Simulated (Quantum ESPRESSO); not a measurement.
# Band gap under strain: 1T-MgF₂ monolayer

Runs of 1T-MgF₂ monolayer, by PBE in Quantum ESPRESSO; each point is a run of its own.

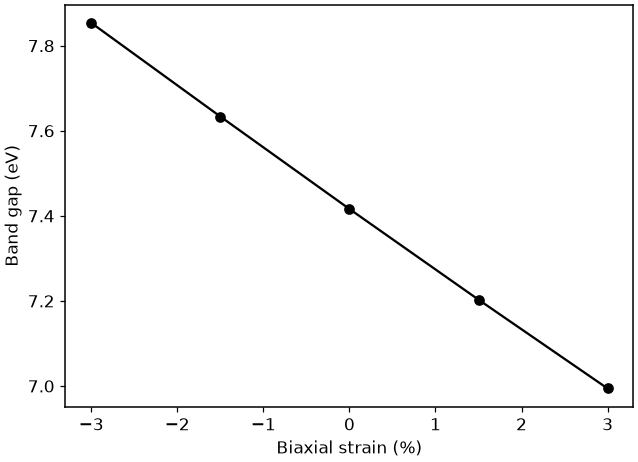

The gap is 7.42 eV in the starting cell, from which the strain counts, 7.85 eV at −3 % and 6.99 eV at +3 %. The gaps are taken between the mesh's k-points, so a finer mesh can make them a little smaller.

Values given without a source come from calculations.

Measured cost: 2 min on 2 MPI ranks of Arm Neoverse V2, shared host (Quantum ESPRESSO, whole script of 5 runs, PBE, MgF2, k-mesh 12×12×1, cutoff 45 Ry).

[This study's Quantum ESPRESSO runs used version 7.5.]
